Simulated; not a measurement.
C2H5FO2Si

The calculation's input:

```
crystal:
  periodic: [false, false, false]
  atoms:
    - {symbol: C, position_ang: [-0.577636, -0.622063, -0.365727]}
    - {symbol: C, position_ang: [-2.940747, 1.881423, -0.468322]}
    - {symbol: F, position_ang: [-2.720164, -1.676388, -1.897188]}
    - {symbol: O, position_ang: [-2.977209, 0.815496, -1.256855]}
    - {symbol: O, position_ang: [-2.493167, 1.883197, 0.646175]}
    - {symbol: Si, position_ang: [-2.396821, -0.683697, -0.661027]}
    - {symbol: H, position_ang: [-0.191323, -1.616937, -0.096784]}
    - {symbol: H, position_ang: [-0.054717, -0.279947, -1.271911]}
    - {symbol: H, position_ang: [-0.359973, 0.078145, 0.454218]}
    - {symbol: H, position_ang: [-3.235705, -1.104070, 0.483774]}
    - {symbol: H, position_ang: [-3.375645, 2.771745, -0.968312]}
basis:
  gaussian:
    orbitals: def2-SVPD
total_charge: 0
hamiltonian:
  xc: pbe0
output: {forces: true, orbitals: {seedname: orbitals}}
```

Command:

```sh
dft run input.yaml --threads 2 --pin off --max-ram 4350MiB --events-out events.jsonl --progress --plain --runs-dir runs
```

Geometry: PBE0-D3(BJ)/def2-SVP.

These are results of isolated molecule in a Gaussian basis; Kohn-Sham density functional theory, functional PBE0, not measurements.

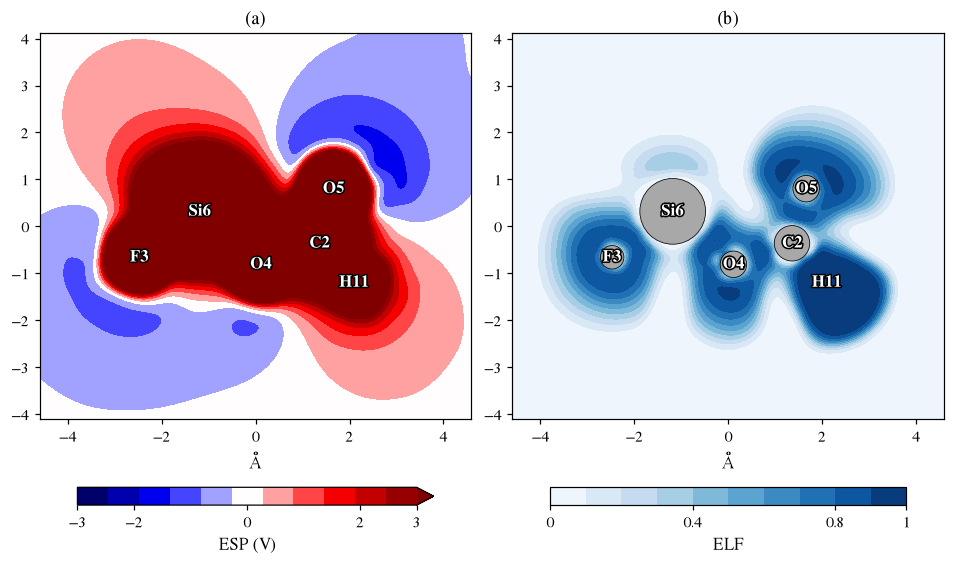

Figure 1. (a) electrostatic potential; (b) electron localisation function on the plane of atoms F3, Si6 and O4. Grey discs cover the atomic cores in the ELF map.

What do the fields say about this system?

Answer. The plane passes through C, F, O, Si and H nuclei. C–O (1.20 Å): the ELF peaks at about 0.85 between the atoms (a short, multiple covalent bond). Si–F (1.62 Å): the ELF peaks at about 0.85 in the valence shell of F, 0.6 Å from its nucleus, and is about 0.45 at the midpoint. Si–O (1.71 Å): the ELF peaks at about 0.90 between the atoms (a polar covalent bond). C–H (1.11 Å): the ELF climbs to about 1 towards the hydrogen, as it does in any bond to H (a covalent bond by its length). C–O (1.33 Å): the ELF peaks at about 0.90 between the atoms (a polar covalent bond). The ELF also peaks beside O4, F3 and O5, away from the bonds: lone-pair regions. In this plane, outside the dense part of the molecule, the potential is most negative (−1.7 V) near O5.

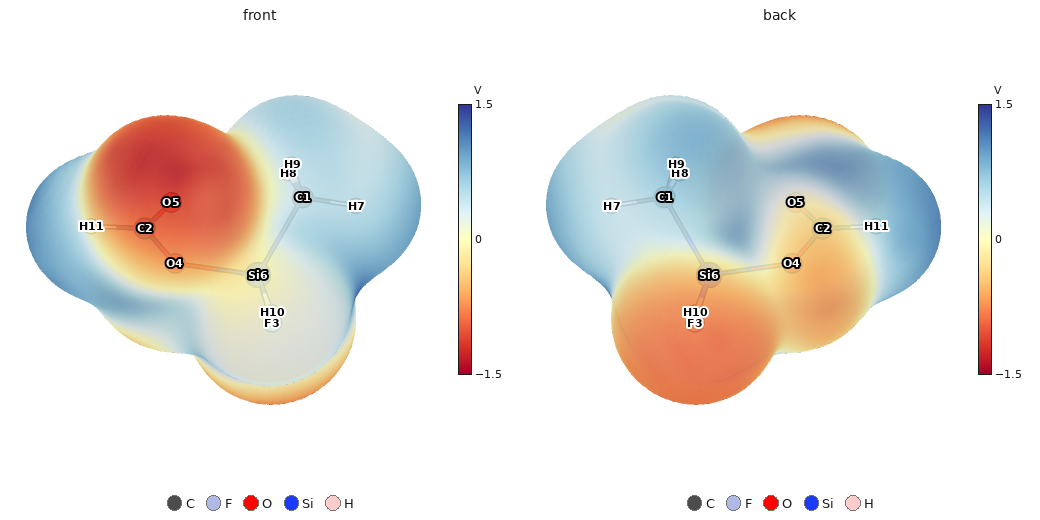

Figure 2. The electrostatic potential painted on the density surface at 0.001 e/bohr³, seen from the front and from behind; the colour scale runs from red (negative) to blue (positive).

Where is the surface potential most negative and most positive?

Answer. The most negative region (about −1.2 V) lies over O5, the most positive (about +1.2 V) over Si6. O5 is a likely acceptor of a hydrogen bond.

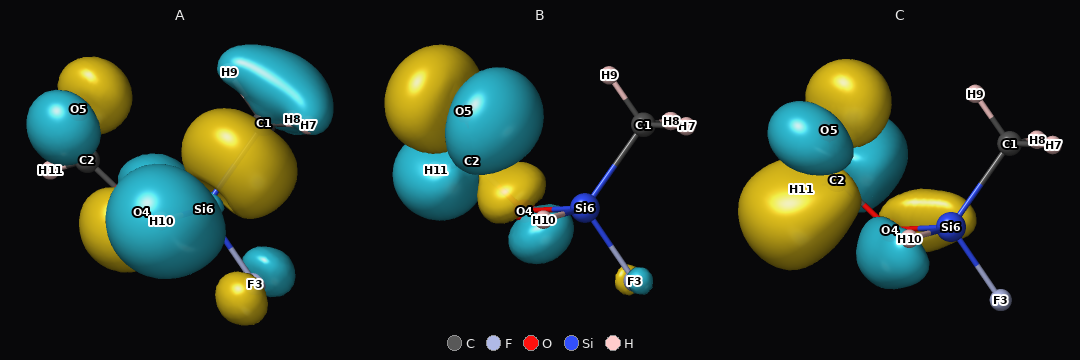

Figure 3. Three frontier orbitals at ±0.1 Å⁻³ᐟ² (yellow and cyan are the two phases), in no order.

Which picture is the HOMO−1, the HOMO and the LUMO?

Answer. A is the HOMO−1 (−9.37 eV). By Hirshfeld shares it lies mainly on C1 (about 20 %), O4 (about 20 %), Si6 (about 20 %), H10 (about 15 %) and O5 (about 10 %). B is the HOMO (−8.75 eV). It lies mainly on O5 (about 65 %), C2 (about 10 %), O4 (about 10 %) and H11 (about 5 %); largely a lone pair of O5. C is the LUMO (−0.55 eV). By Hirshfeld shares it lies mainly on C2 (about 45 %), O5 (about 25 %), O4 (about 10 %) and H11 (about 10 %); π-antibonding (π*) across C2–O5.

What is the HOMO–LUMO gap?

Answer. 8.20 eV between the orbital energies.

Time and hardware: the run behind this (11 atoms in its input) needed 8.1 s of wall time on 2 threads of Intel Xeon at 2.7 GHz. The host was shared, and the program was a development build.
